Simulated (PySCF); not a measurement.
```xyz
15

F     0.9704   -1.5891   -0.8113
C     1.1305   -0.3834   -0.1797
Si    2.7418   -0.2470    0.7952
C     0.1677    0.5222   -0.3168
C    -1.1027    0.3296   -1.0661
Si   -2.5296   -0.0956    0.1363
Cl   -2.7442    1.4378    1.4295
H     2.8014   -1.3726    1.7284
H     2.7069    1.0340    1.4982
H     3.8695   -0.3098   -0.1362
H     0.3008    1.4643    0.1926
H    -1.3447    1.2386   -1.6190
H    -0.9905   -0.4808   -1.7857
H    -2.2098   -1.2947    0.9039
H    -3.7719   -0.2456   -0.6185
```

Geometry: GFN2-xTB.

All numbers below come from CAM-B3LYP/def2-SVPD, SCF density, gas phase (PySCF).

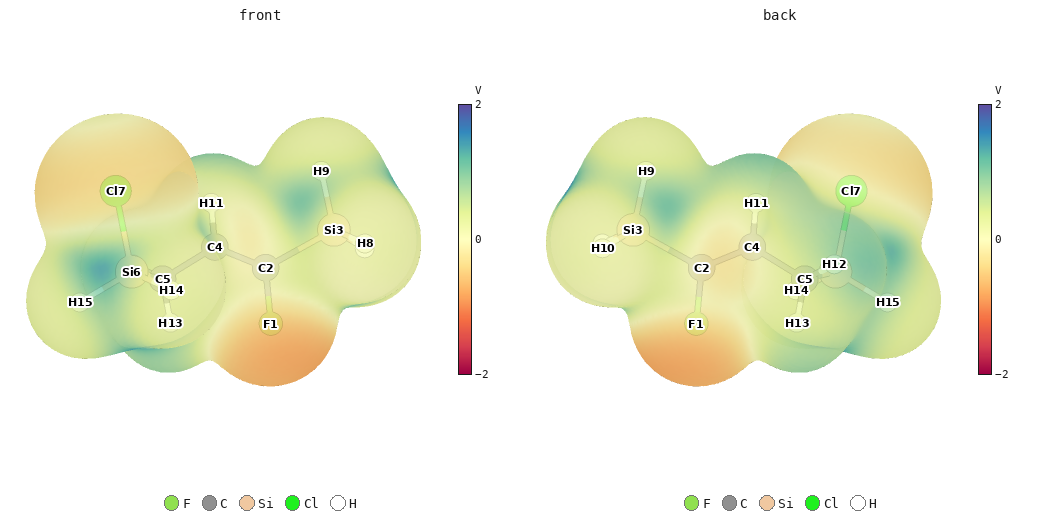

C3H8ClFSi2 (SMILES F/C([SiH3])=C\C[SiH2]Cl). The electrostatic potential painted on the density surface at 0.002 e/bohr³, seen from the front and from behind; the colour scale runs from red (negative) to blue (positive).

Q: Describe the electrostatic potential map.

A: The most negative region (about −0.8 V, or −18 kcal/mol for a unit charge) lies over F1, the most positive (about +1.5 V, or +35 kcal/mol for a unit charge) over Si3 and Si6.

Timing: the TDDFT CAM-B3LYP/def2-SVPD run behind this (15 atoms in its input) needed 1.8 min on one thread of Arm Neoverse N1, with a peak memory of 1 GiB. The host was shared with other jobs, which can slow a run.
